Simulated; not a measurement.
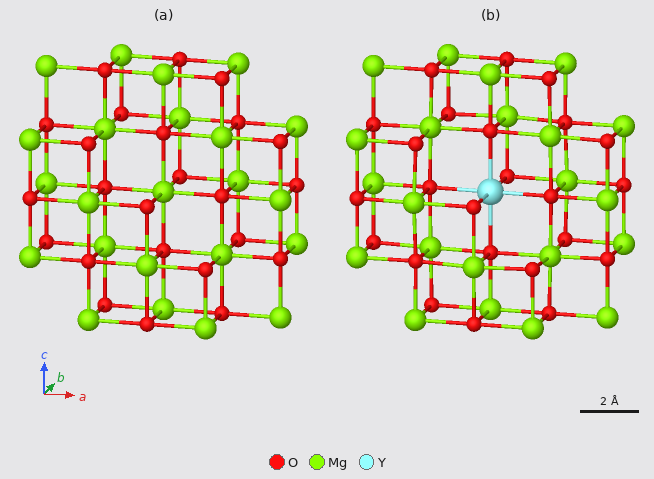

Left: perfect MgO. Right: the same region with one point defect, after relaxing the atoms in a supercell of 64 sites. The picture is a ball-and-stick view of the atoms within 6.0 Å of one point, in a slice 4.2 Å thick across the line of sight, seen slightly off an axis.

These are results of DFT, PBEsol, PAW, plane waves, not measurements. Settings: plane-wave cutoff 420 eV; k-point mesh 1 × 1 × 1; mesh shifted by (0.25, 0.25, 0.25); collinear spin. Fermi-Dirac smearing of 0.01 eV. The axes drawn are those of the host's conventional cell.

**Which defect is it?**

A magnesium atom is replaced by yttrium.

The charge state of the cell is 0.

**How does the lattice respond?**

In the host the Mg atom has 6 O at 2.11 Å; the Y atom ends with 6 O at 2.18 Å. Of the host's atoms, an oxygen atom moves furthest from its site, by 0.08 Å. The cell's net moment is 0.88 μB.

Limits of the set-up: the periodic images lie only 8.4 Å apart, so the values are limited by the cell's size.

The PBEsol relaxation behind this (64 atoms in its input) took 2.1 min (wall time) on 7 threads of Arm Neoverse V2. The command was `dft run in.yaml --threads 7 --pin off --max-ram 26600MiB --runs-dir r --events-out ev --progress --plain`. The machine was shared, so the time is rough. The program was a development build.
